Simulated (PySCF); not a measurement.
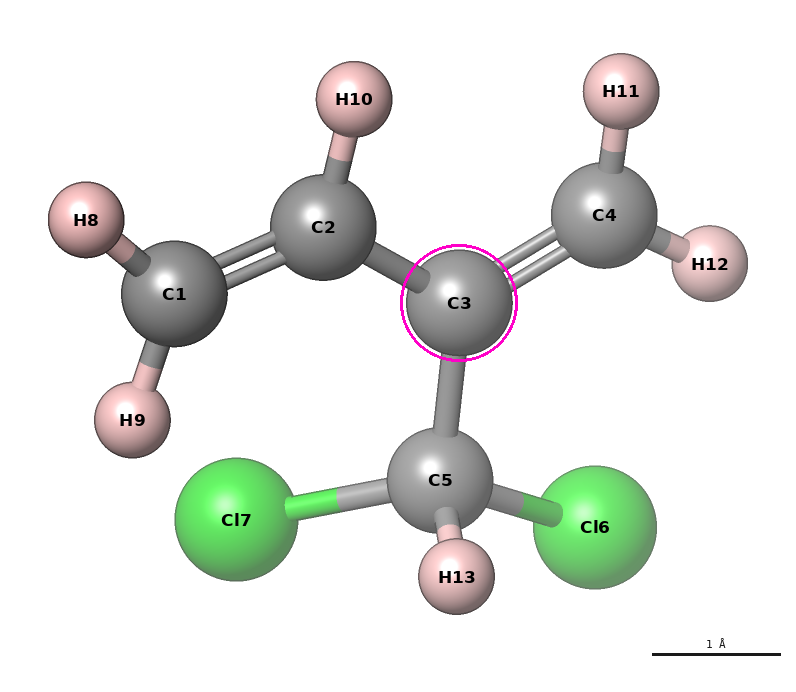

Orthographic view. Distant atoms are faded towards the background colour. Geometry: an image of a reaction path computed with GFN2-xTB, not a minimum.

Which atoms are bonded to the circled atom?

The circled atom is C3; it is bonded to C2, C4, C5.

What is the shortest path along bonds from the circled atom to H9?

C3–C2–C1–H9, 3 bonds; through space the two are 2.86 Å apart.

Which atom is nearest the viewer?

H8, 1.6 Å in front of the mean position.

Which atom is farthest from the viewer?

Cl6, 1.9 Å behind the mean position.

Time and hardware: the PBE0/pcSseg-1 NMR shielding run behind this (13 atoms in its input) needed 23 s (wall time) on one thread of Intel Xeon Platinum 8259CL, with a peak memory of 0.76 GiB. The host was shared, so the time is rough.
